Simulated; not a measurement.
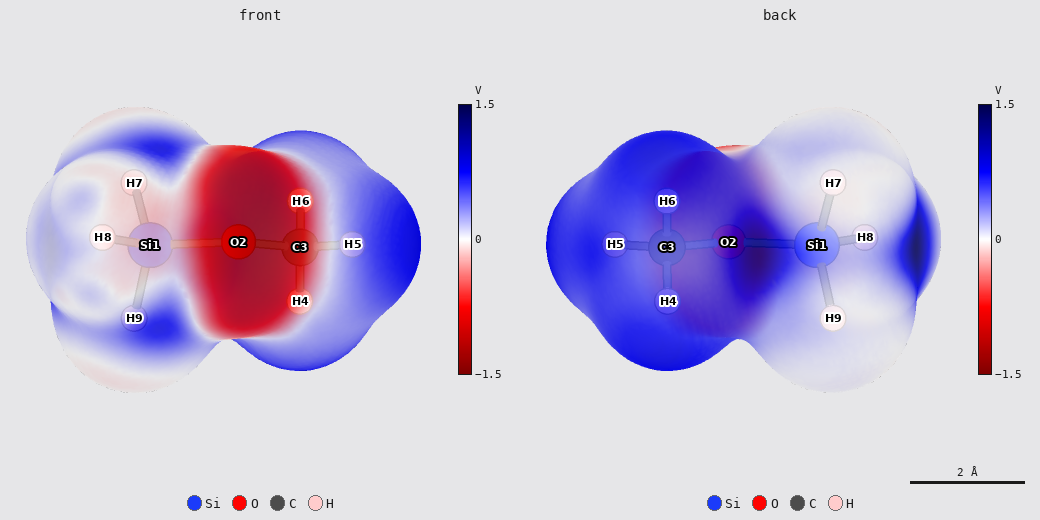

The picture shows: CH6OSi. The electrostatic potential painted on the density surface at 0.002 e/bohr³, seen from the front and from behind; red is negative and blue positive.

Geometry: PBE0-D4/def2-TZVP.

The calculation used RKS PBE0-D4/def2-TZVP.

```yaml
atoms:
  - { symbol: Si, position_ang: [-0.3825, 0.6131, -1.0999] }
  - { symbol: O, position_ang: [-0.3065, 0.5033, 0.5365] }
  - { symbol: C, position_ang: [0.3486, -0.5569, 1.1919] }
  - { symbol: H, position_ang: [-0.0952, -1.5256, 0.9335] }
  - { symbol: H, position_ang: [0.2487, -0.4083, 2.2684] }
  - { symbol: H, position_ang: [1.4161, -0.5848, 0.9435] }
  - { symbol: H, position_ang: [0.9837, 0.6862, -1.6916] }
  - { symbol: H, position_ang: [-1.1420, 1.8479, -1.4022] }
  - { symbol: H, position_ang: [-1.0708, -0.5749, -1.6801] }
```

### Which sites attract a positive test charge, and which a negative one?

A positive charge is drawn to the negative regions and a negative charge to the positive ones. The most negative region (about −1.2 V, or −28 kcal/mol for a unit charge) lies over O2, the most positive (about +1.3 V, or +30 kcal/mol for a unit charge) over Si1. O2 is a likely acceptor of a hydrogen bond.

Run time: the PBE0-D4/def2-TZVP single point behind this (9 atoms in its input) took 1.1 s on 4 threads of Arm Neoverse V2. Command: `dft run in.yaml --threads 4 --pin off --events-out ev --progress --plain --max-ram 3916MiB`. The host was shared, so the time is rough. The program was a development build.
